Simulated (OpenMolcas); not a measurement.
# C7H15Br (1-bromoheptane), step by step

Aim: a single-point energy (HF/ANO-RCC-MB), then the energy (CASSCF(4,4)/ANO-RCC-VDZ), then the energy (CASPT2(4,4)/ANO-RCC-VDZ) of C7H15Br (1-bromoheptane). 

The calculation is run with OpenMolcas 26.06.

## 1. The system as given

C7H15Br has 23 atoms, charge 0, and is taken as a singlet. As SMILES, `CCCCCCCBr`. Geometry: relaxed at GFN2-xTB. This is one conformer, not always the lowest.

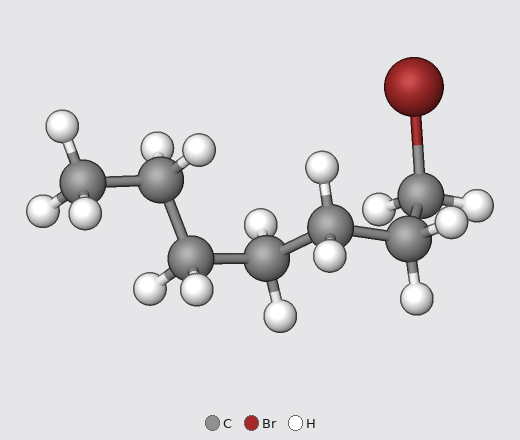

The structure, seen from a chosen angle (carbon grey, bromine red, hydrogen white).

## 2. The energy at HF/ANO-RCC-MB (DKH2) (run 1)

step1.inp

```
>>> EXPORT MOLCAS_PRINT=2
&GATEWAY
Coord
23
bohr
C      4.74585819     3.99669516     2.19890422
C      2.75444590     1.95717045     1.79045881
C      2.26878629     1.49806149    -1.01723957
C      0.40846430    -0.65548930    -1.51918863
C     -2.27368068    -0.04004330    -0.64343285
C     -4.23784312    -1.96565532    -1.52735224
C     -3.89145632    -4.58519367    -0.41160125
Br    -4.22737403    -4.56196894     3.26973642
H      5.06656361     4.30016628     4.20596344
H      4.13819786     5.77454950     1.36366417
H      6.52936281     3.45315324     1.33220023
H      1.00610909     2.53191175     2.71916472
H      3.38531207     0.19855352     2.66880351
H      4.06417728     1.04269418    -1.93184812
H      1.55488555     3.23288676    -1.88118456
H      1.09632461    -2.35097048    -0.56470686
H      0.37626337    -1.04190050    -3.54979383
H     -2.32738670     0.07445521     1.41440331
H     -2.80781177     1.81035763    -1.38664324
H     -6.12284492    -1.27269275    -1.04435714
H     -4.14364027    -2.15585625    -3.58458369
H     -5.33550943    -5.88462605    -1.09473724
H     -2.02718480    -5.35625862    -0.80662960
Basis=ANO-RCC-MB
Group=NoSym
&SEWARD
&SCF
PrOrbitals=1 1
```

Command:

```console
$ export MOLCAS_MEM=1860
$ pymolcas step1.inp > step1.log
```

What it wrote:

```text
--- Start Module: gateway ---
[...]
--- Stop Module: gateway /rc=_RC_ALL_IS_WELL_ ---
--- Start Module: seward ---
[...]
      Basis functions           68
--- Stop Module: seward /rc=_RC_ALL_IS_WELL_ ---
[...]
--- Start Module: scf ---
[...]
       Convergence after   9 Iterations
[...]
::    Total SCF energy                              -2877.9079146220
[...]
      Total spin, S                                     0.0000000000
[...]
      Total electronic charge=   92.000000
      Total            charge=   -0.000000
[...]
      Dipole Moment (debye):
      Origin of the operator (angstrom)=   -0.9863   -1.0497    0.7203
                   X=  2.3070E-01               Y=  2.9294E-01               Z= -2.0667E+00           Total=  2.1001E+00
      Quadrupole Moment (debye*angstrom):
[...]
--- Stop Module: scf /rc=_RC_ALL_IS_WELL_ ---
[...]
```

It took 27 s on 1 thread of Arm Neoverse V1, shared host; peak memory 0.42 GiB.

## 3. The energy at CASSCF(4,4)/ANO-RCC-VDZ (DKH2, RICD fitting) (run 2)

step2.input

```
>>> EXPORT MOLCAS_PRINT=2

&GATEWAY
  COORD
  23
  bohr
  C      4.74585819     3.99669516     2.19890422
  C      2.75444590     1.95717045     1.79045881
  C      2.26878629     1.49806149    -1.01723957
  C      0.40846430    -0.65548930    -1.51918863
  C     -2.27368068    -0.04004330    -0.64343285
  C     -4.23784312    -1.96565532    -1.52735224
  C     -3.89145632    -4.58519367    -0.41160125
  Br    -4.22737403    -4.56196894     3.26973642
  H      5.06656361     4.30016628     4.20596344
  H      4.13819786     5.77454950     1.36366417
  H      6.52936281     3.45315324     1.33220023
  H      1.00610909     2.53191175     2.71916472
  H      3.38531207     0.19855352     2.66880351
  H      4.06417728     1.04269418    -1.93184812
  H      1.55488555     3.23288676    -1.88118456
  H      1.09632461    -2.35097048    -0.56470686
  H      0.37626337    -1.04190050    -3.54979383
  H     -2.32738670     0.07445521     1.41440331
  H     -2.80781177     1.81035763    -1.38664324
  H     -6.12284492    -1.27269275    -1.04435714
  H     -4.14364027    -2.15585625    -3.58458369
  H     -5.33550943    -5.88462605    -1.09473724
  H     -2.02718480    -5.35625862    -0.80662960
  BASIS=ANO-RCC-MB
  GROUP=NoSym

&SEWARD

&RASSCF
  FILEORB=$CurrDir/step1.ScfOrb
  SPIN=1
  NACTEL=4 0 0
  INACTIVE=44
  RAS2=4
  ORBLISTING=Nothing
>>> COPY $Project.RunFile RUNFIL1
>>> COPY $Project.RasOrb INPORB

&GATEWAY
  COORD
  23
  bohr
  C      4.74585819     3.99669516     2.19890422
  C      2.75444590     1.95717045     1.79045881
  C      2.26878629     1.49806149    -1.01723957
  C      0.40846430    -0.65548930    -1.51918863
  C     -2.27368068    -0.04004330    -0.64343285
  C     -4.23784312    -1.96565532    -1.52735224
  C     -3.89145632    -4.58519367    -0.41160125
  Br    -4.22737403    -4.56196894     3.26973642
  H      5.06656361     4.30016628     4.20596344
  H      4.13819786     5.77454950     1.36366417
  H      6.52936281     3.45315324     1.33220023
  H      1.00610909     2.53191175     2.71916472
  H      3.38531207     0.19855352     2.66880351
  H      4.06417728     1.04269418    -1.93184812
  H      1.55488555     3.23288676    -1.88118456
  H      1.09632461    -2.35097048    -0.56470686
  H      0.37626337    -1.04190050    -3.54979383
  H     -2.32738670     0.07445521     1.41440331
  H     -2.80781177     1.81035763    -1.38664324
  H     -6.12284492    -1.27269275    -1.04435714
  H     -4.14364027    -2.15585625    -3.58458369
  H     -5.33550943    -5.88462605    -1.09473724
  H     -2.02718480    -5.35625862    -0.80662960
  BASIS=ANO-RCC-VDZ
  GROUP=NoSym
  RICD

&SEWARD
>>> COPY $Project.RunFile RUNFIL2

&EXPBAS

&RASSCF
  FILEORB=$Project.ExpOrb
  SPIN=1
  NACTEL=4 0 0
  INACTIVE=44
  RAS2=4
  ORBLISTING=Nothing
  ORBAPPEAR=Compact
```

Command:

```console
$ export MOLCAS_MEM=1860
$ pymolcas step2.input > step2.log
```

What it wrote:

```text
--- Start Module: gateway ---
[...]
--- Stop Module: gateway /rc=_RC_ALL_IS_WELL_ ---
[...]
      Basis functions           68
[...]
      Number of active orbitals                  4
[...]
      Spin quantum number                      0.0
[...]
      Active orbitals                            4
[...]
      Number of CSFs                            20
[...]
      Number of root(s) required                 1
[...]
      Convergence after 29 iterations
[...]
      printout of CI-coefficients larger than  0.05 for root  1
      energy=   -2877.945754
      conf/sym  1111     Coeff  Weight
             1  2200  -0.98407 0.96840
             6  2020   0.14188 0.02013
            14  0202   0.08741 0.00764
      Natural orbitals and occupation numbers for root  1
      sym 1:   1.980387   1.955945   0.043984   0.019684
      ************************************************************************************************************************
      *                                                    Final results                                                     *
[...]
::    RASSCF root number  1 Total energy:  -2877.94575443
[...]
      Basis functions          115
[...]
--- Start Module: expbas ---
[...]
--- Stop Module: expbas /rc=_RC_ALL_IS_WELL_ ---
--- Start Module: rasscf ---
[...]
      Convergence after 11 iterations
[...]
      Natural orbitals and occupation numbers for root  1
      sym 1:   1.979416   1.962334   0.037725   0.020526
      ************************************************************************************************************************
      *                                                    Final results                                                     *
[...]
::    RASSCF root number  1 Total energy:  -2878.19992891
[...]
      Total electronic charge=   92.000000
      Total            charge=   -0.000000
[...]
      Dipole Moment (debye):
      Origin of the operator (angstrom)=   -0.9863   -1.0497    0.7203
                   X=  3.0240E-01               Y=  3.5869E-01               Z= -2.1300E+00           Total=  2.1811E+00
      Quadrupole Moment (debye*angstrom):
[...]
--- Stop Module: rasscf /rc=_RC_ALL_IS_WELL_ ---
[...]
```

It took 44 s on 1 thread of Arm Neoverse V1, shared host; peak memory 0.42 GiB.

## 4. A single-point energy at CASPT2(4,4)/ANO-RCC-VDZ (DKH2, RICD fitting, ipea shift 0.25 Eh, pt2 variant SS) (run 3)

step3.input

```
* C7H15Br CASPT2

&GATEWAY
 Coord
 23
 bohr
 C      4.74585819     3.99669516     2.19890422
 C      2.75444590     1.95717045     1.79045881
 C      2.26878629     1.49806149    -1.01723957
 C      0.40846430    -0.65548930    -1.51918863
 C     -2.27368068    -0.04004330    -0.64343285
 C     -4.23784312    -1.96565532    -1.52735224
 C     -3.89145632    -4.58519367    -0.41160125
 Br    -4.22737403    -4.56196894     3.26973642
 H      5.06656361     4.30016628     4.20596344
 H      4.13819786     5.77454950     1.36366417
 H      6.52936281     3.45315324     1.33220023
 H      1.00610909     2.53191175     2.71916472
 H      3.38531207     0.19855352     2.66880351
 H      4.06417728     1.04269418    -1.93184812
 H      1.55488555     3.23288676    -1.88118456
 H      1.09632461    -2.35097048    -0.56470686
 H      0.37626337    -1.04190050    -3.54979383
 H     -2.32738670     0.07445521     1.41440331
 H     -2.80781177     1.81035763    -1.38664324
 H     -6.12284492    -1.27269275    -1.04435714
 H     -4.14364027    -2.15585625    -3.58458369
 H     -5.33550943    -5.88462605    -1.09473724
 H     -2.02718480    -5.35625862    -0.80662960
 Basis=ANO-RCC-VDZ
 Group=NoSym
 RICD

&SEWARD

&RASSCF
 FileOrb=$CurrDir/step2.RasOrb
 Spin=1
 Nactel=4 0 0
 Inactive=44
 Ras2=4
 OrbListing=Nothing
 OrbAppear=Compact

&CASPT2
 Imaginary=0.2
```

Command:

```console
$ export MOLCAS_MEM=1860
$ pymolcas step3.input > step3.log
```

What it wrote:

```text
--- Start Module: gateway ---
[...]
--- Stop Module: gateway /rc=_RC_ALL_IS_WELL_ ---
[...]
      Basis functions          115
[...]
--- Start Module: rasscf ---
[...]
      Number of active orbitals                  4
[...]
      Spin quantum number                      0.0
[...]
      Active orbitals                            4
[...]
      Number of CSFs                            20
[...]
      Number of root(s) required                 1
[...]
      Convergence after  4 iterations
[...]
      printout of CI-coefficients larger than  0.05 for root  1
      energy=   -2878.199929
      conf/sym  1111     Coeff  Weight
             1  2200  -0.98544 0.97110
             6  2020   0.12982 0.01685
            14  0202   0.08937 0.00799
      Natural orbitals and occupation numbers for root  1
      sym 1:   1.979416   1.962333   0.037725   0.020525
      ************************************************************************************************************************
      *                                                    Final results                                                     *
[...]
::    RASSCF root number  1 Total energy:  -2878.19992890
[...]
      Total electronic charge=   92.000000
      Total            charge=   -0.000000
[...]
      Dipole Moment (debye):
      Origin of the operator (angstrom)=   -0.9863   -1.0497    0.7203
                   X=  3.0239E-01               Y=  3.5866E-01               Z= -2.1300E+00           Total=  2.1811E+00
      Quadrupole Moment (debye*angstrom):
[...]
--- Stop Module: rasscf /rc=_RC_ALL_IS_WELL_ ---
[...]
--- Start Module: caspt2 ---
[...]
      E2 (Variational):          -0.6404386321
      Total energy:           -2878.8403675366
[...]
      Reference weight:           0.80512
[...]
::    CASPT2 Root  1     Total energy:  -2878.84036754
[...]
--- Stop Module: caspt2 /rc=_RC_ALL_IS_WELL_ ---
[...]
```

Wall time 14 s (1 thread of Arm Neoverse V1, shared host); peak memory 0.24 GiB.

## 5. Outcome

| quantity | value |
| --- | --- |
| run 1, HF/ANO-RCC-MB: total energy | -2877.90791 Eh |
| run 1, HF/ANO-RCC-MB: dipole moment | 2.10 D |
| run 1, HF/ANO-RCC-MB: HOMO energy | -11.17 eV |
| run 1, HF/ANO-RCC-MB: LUMO energy | 5.07 eV |
| run 1, HF/ANO-RCC-MB: HOMO–LUMO gap | 16.24 eV |
| run 2, CASSCF(4,4)/ANO-RCC-VDZ: total energy | -2878.19993 Eh |
| run 2, CASSCF(4,4)/ANO-RCC-VDZ: dipole moment (CASSCF density) | 2.18 D |
| run 3, CASPT2(4,4)/ANO-RCC-VDZ: total energy | -2878.84037 Eh |
| run 3, CASPT2(4,4)/ANO-RCC-VDZ: dipole moment (CASSCF density) | 2.18 D |

In words: Mulliken charges (run 1, HF/ANO-RCC-MB) run from -0.47 on C1 to +0.18 on H22. Mulliken charges (run 2, CASSCF(4,4)/ANO-RCC-VDZ) run from -0.30 on C7 to +0.15 on H18; they depend strongly on the basis. Mulliken charges (run 3, CASPT2(4,4)/ANO-RCC-VDZ) of the CASSCF density run from -0.30 on C7 to +0.15 on H18.
